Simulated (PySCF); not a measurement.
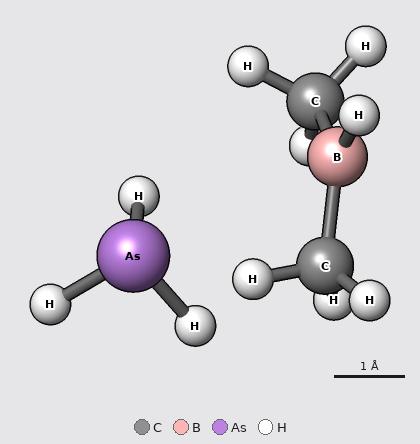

The structure as given in the input (ball-and-stick view, seen at a tilt). Sticks are drawn by distance; a stretched bond gets none, so the picture shows separate pieces.

# Run report: C2H10AsB, NMR shielding calculation

System: C2H10AsB.
Method: GIAO PBE0/6-31G NMR shielding, non-relativistic, gas phase (PySCF 2.14.0).

The geometry comes from this level: GFN2-xTB. It belongs to a series of runs on one base structure; here: PBE0/6-31G; guess atom; aux def2-universal-jkfit. Figures and captions count atoms from 1; the log counts them from 0 in places.

**The input**
```
{"job": {"kind": "nmr", "xc": "PBE0", "basis": "6-31G", "pop": true, "scf": {"guess": "atom", "aux": "def2-universal-jkfit"}}, "charge": 0, "multiplicity": 1}
C     -1.341257    -1.131585    -0.156722
B     -1.611690     0.376628    -0.493525
C     -0.645368     1.496194     0.032919
As     2.307699    -0.540790    -0.058591
H     -0.800369    -1.280355     0.777614
H     -2.231830    -1.755499    -0.145824
H     -0.699298    -1.525595    -0.950140
H     -2.505232     0.671610    -1.195439
H     -1.172222     2.385378     0.374503
H     -0.018919     1.823550    -0.801067
H      0.024407     1.164857     0.828243
H      3.670617    -1.150678    -0.135168
H      2.120346    -1.183302     1.278797
H      2.902437     0.649116     0.622234
```

The first line tells a small driver script what to run in PySCF; the rest is the geometry in Å.

Hardware: 1 CPU thread, shared host.

Launched with:
```bash
OMP_NUM_THREADS=1 python <driver script> task.json out
```

**The program's output**
```
final grid: 100424 points
cycle   1  E = -2341.9109457582  dE =  5.927e-01  |g| = 8.583e-01  |ddm| = 3.247e+00
cycle   2  E = -2341.8982654571  dE =  1.268e-02  |g| = 8.516e-01  |ddm| = 1.586e+00
cycle   3  E = -2342.1062104555  dE = -2.079e-01  |g| = 2.814e-02  |ddm| = 8.763e-01
cycle   4  E = -2342.1064214506  dE = -2.110e-04  |g| = 6.822e-03  |ddm| = 4.810e-02
cycle   5  E = -2342.1064340669  dE = -1.262e-05  |g| = 1.140e-03  |ddm| = 1.096e-02
cycle   6  E = -2342.1064344986  dE = -4.318e-07  |g| = 3.853e-04  |ddm| = 1.884e-03
cycle   7  E = -2342.1064345325  dE = -3.384e-08  |g| = 9.638e-05  |ddm| = 4.318e-04
cycle   8  E = -2342.1064345347  dE = -2.232e-09  |g| = 1.884e-05  |ddm| = 1.114e-04
cycle   9  E = -2342.1064345348  dE = -1.023e-10  |g| = 4.258e-06  |ddm| = 2.489e-05
converged SCF energy = -2342.1064345348

GIAO shielding tensors (ppm)
atom      isotropic    diamagn.    paramagn.     s11        s22        s33       span
  0 C      180.228     250.747     -70.519    161.351    185.621    193.713     32.362
  1 B       33.879     189.844    -155.965    -37.744     -1.230    140.610    178.353
  2 C      180.071     250.927     -70.856    161.940    187.692    190.581     28.641
  3 As    2136.007    2871.073    -735.066   2066.397   2164.938   2176.685    110.288
  4 H       31.483      31.829      -0.347     27.728     32.263     34.457      6.729
  5 H       31.308      29.893       1.415     27.590     28.892     37.442      9.852
  6 H       31.835      29.811       2.024     26.534     32.757     36.214      9.681
  7 H       24.188      29.734      -5.546     18.531     25.967     28.068      9.537
  8 H       31.417      29.981       1.437     27.552     29.058     37.641     10.089
  9 H       31.923      30.176       1.747     27.102     32.596     36.070      8.968
 10 H       31.706      32.555      -0.849     28.090     31.326     35.703      7.613
 11 H       30.666      29.668       0.997     23.341     24.500     44.156     20.815
 12 H       30.566      30.367       0.199     23.969     25.291     42.438     18.469
 13 H       30.653      30.096       0.557     23.549     25.493     42.917     19.368
```

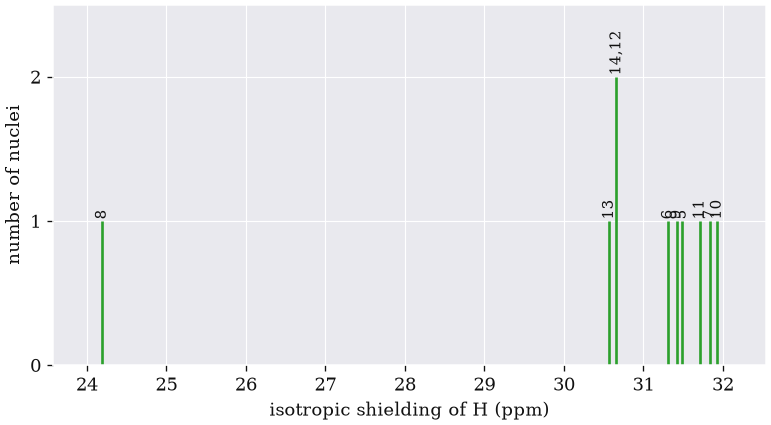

Isotropic shieldings of the hydrogen nuclei in this fixed geometry, labelled by atom number; shielding grows to the right, so chemical shift grows to the left. The least shielded is H8 (24.2 ppm), the most shielded H10 (31.9 ppm).

**Summary**

| quantity | value |
| --- | --- |
| outcome | converged |
| total energy | −2342.106435 hartree |
| HOMO | −7.75 eV |
| LUMO | −0.23 eV |
| dipole moment | 1.14 D |
| isotropic shielding, C | 180.1 to 180.2 ppm |
| isotropic shielding, B | 33.9 ppm |
| isotropic shielding, As | 2136.0 ppm |
| isotropic shielding, H | 24.2 to 31.9 ppm |
| wall time | 6.3 s |
| peak memory | 0.47 GiB |

**Notes**

Settings chosen away from the usual ones: PBE0/6-31G; guess atom; aux def2-universal-jkfit. Spin–orbit coupling is left out, which matters for the heavy atoms.

Hardware: one thread of Intel Xeon Platinum 8488C. The machine was shared with other jobs.
